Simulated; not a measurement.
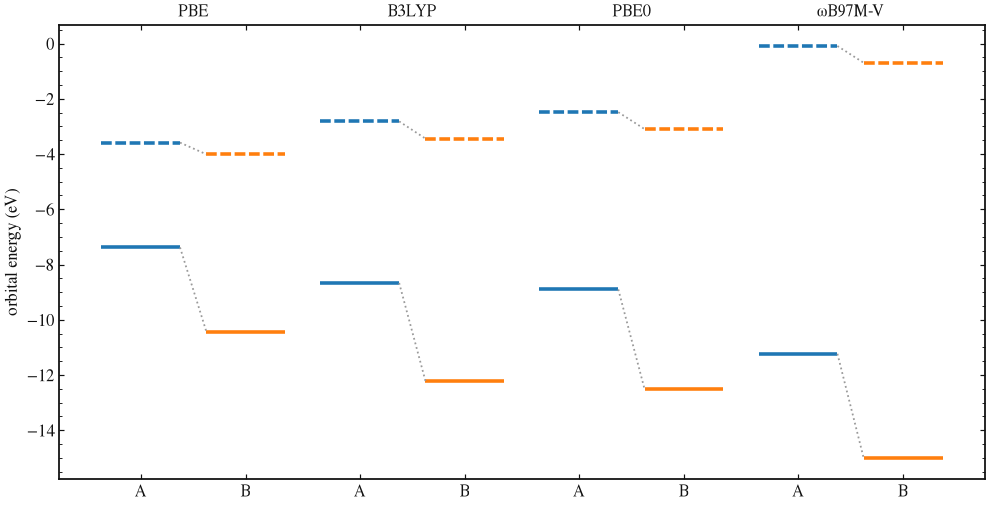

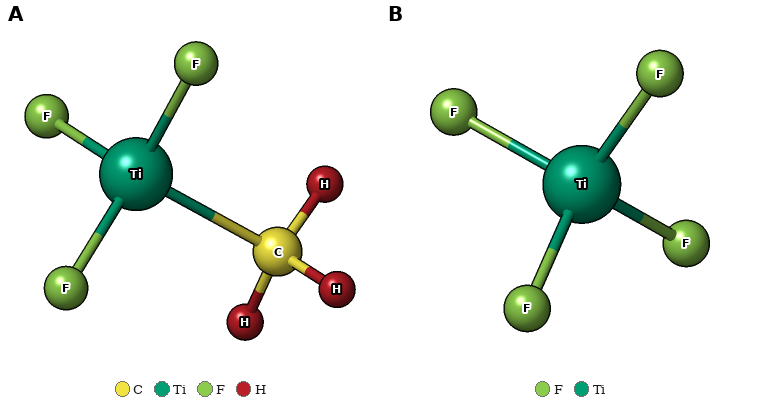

One change: A, CH₃F₃Ti (SMILES [CH3][Ti]([F])([F])[F]), becomes B, TiF₄ (SMILES [F][Ti]([F])([F])[F]). CH₃ on Ti is replaced by F. HOMO (solid) and LUMO (dashed) computed in def2-TZVPP at PBE0-D4/def2-TZVP geometries, both minima by their frequencies, gas phase.

Question: What does the change do to HOMO and LUMO?

Answer: PBE: the HOMO falls by 3.05 eV, the LUMO falls by 0.42 eV, and the separation goes from 3.79 to 6.42 eV. B3LYP: the HOMO falls by 3.55 eV, the LUMO falls by 0.62 eV, and the separation goes from 5.85 to 8.78 eV. PBE0: the HOMO falls by 3.62 eV, the LUMO falls by 0.61 eV, and the separation goes from 6.41 to 9.42 eV. ωB97M-V: the HOMO falls by 3.78 eV, the LUMO falls by 0.61 eV, and the separation goes from 11.14 to 14.32 eV.

Question: Do the functionals agree on the effect?

Answer: They agree on the direction for both levels; the HOMO shift lies between −3.78 and −3.05 eV and the LUMO shift between −0.62 and −0.42 eV, while the separations themselves differ by up to 7.9 eV between functionals.
